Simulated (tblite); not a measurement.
**Run report: C₅H₆BrF (charge +1), frequency calculation**

System: C₅H₆BrF, charge +1, multiplicity 2, SMILES F[C+]1CCC[C]1Br.
Method: GFN2-xTB harmonic vibrations, gas phase (tblite 0.8.0).

It belongs to a series of runs on one base structure; here: electron removed.

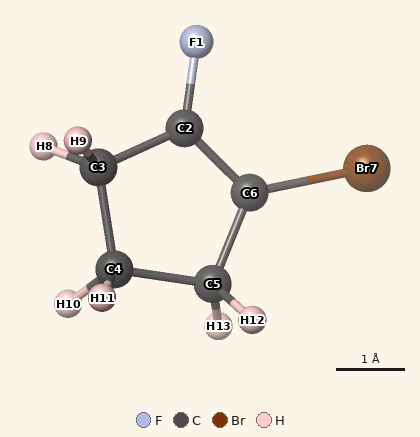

Fig. 1: The structure as given in the input (ball-and-stick view, seen at a tilt; atoms are numbered from 1 in the order of the input). Bond lengths as drawn: Br–C 1.86 Å, C–C 1.38 to 1.53 Å, C–F 1.30 Å and C–H 1.09 to 1.10 Å.

Input:
```
{"job": {"kind": "ir", "xc": "GFN2-xTB", "basis": "xTB"}, "charge": 1, "multiplicity": 2}
F      1.218144     2.044540     1.061572
C      0.582017     1.044678     0.526373
C      1.182547    -0.284812     0.384983
C      0.100369    -1.136878    -0.281827
C     -1.107264    -0.216469    -0.500718
C     -0.703940     1.103157     0.033210
Br    -1.777014     2.620774     0.038089
H      1.507332    -0.674672     1.359859
H      2.114355    -0.232998    -0.195938
H     -0.167702    -1.991518     0.341298
H      0.454199    -1.551348    -1.227037
H     -1.394865    -0.141838    -1.556464
H     -2.012565    -0.582128    -0.001127
```

The first line tells a small driver script what to run in tblite; the rest is the geometry in Å.

Launch command:
```bash
OMP_NUM_THREADS=1 python <driver script> task.json out
```

The program's output:
```
mode    cm-1     km/mol
  1      75.0      5.85
  2     133.9      2.00
  3     160.1      0.79
  4     281.4      0.02
  5     304.9      1.62
  6     458.5      1.98
  7     471.4      0.05
  8     600.2     10.37
  9     722.8     65.15
 10     726.1      2.83
 11     798.5      0.26
 12     935.1      4.45
 13     970.6     26.46
 14     985.4     49.29
 15    1020.7      1.12
 16    1070.6      0.00
 17    1077.8     29.20
 18    1128.4      0.01
 19    1140.2     22.59
 20    1198.8      9.53
 21    1260.5     25.31
 22    1285.6     31.74
 23    1319.2    117.47
 24    1352.1    141.95
 25    1367.5      8.80
 26    1428.4    261.84
 27    1504.7    167.12
 28    2870.8     32.75
 29    2896.5     17.11
 30    2920.0     69.80
 31    2939.6     62.16
 32    2982.2      9.66
 33    3004.6     54.43
```

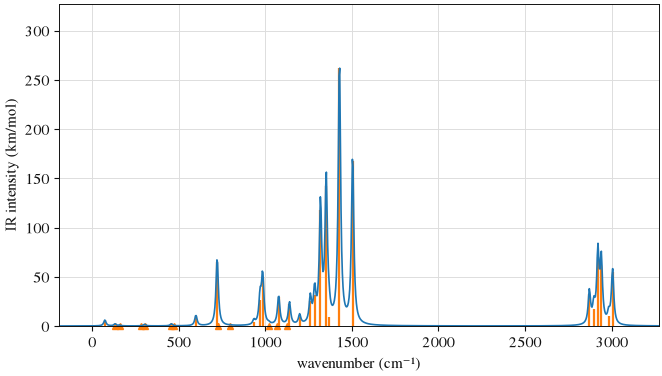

Fig. 2: Harmonic infrared spectrum, unscaled: sticks (degenerate modes added up, dark ones marked on the axis) with a Lorentzian envelope of 16 cm⁻¹ full width, scaled to the tallest stick. 33 modes from 75 to 3005 cm⁻¹, none imaginary. The strongest line is at 1428 cm⁻¹ (262 km/mol).

Summary:

```json
{"quantity": "outcome", "value": "converged"}
{"quantity": "total energy", "value": "−600.5858 eV"}
{"quantity": "zero-point energy", "value": "59.1730 kcal/mol"}
{"quantity": "hardware", "value": "1 CPU thread, shared host"}
{"quantity": "peak memory", "value": "0.18 GiB"}
```

The GFN2-xTB harmonic vibrations run behind this (13 atoms in its input) took 0.43 s (wall time) on one thread of AMD EPYC 7B13. The machine was shared, so the time is rough.
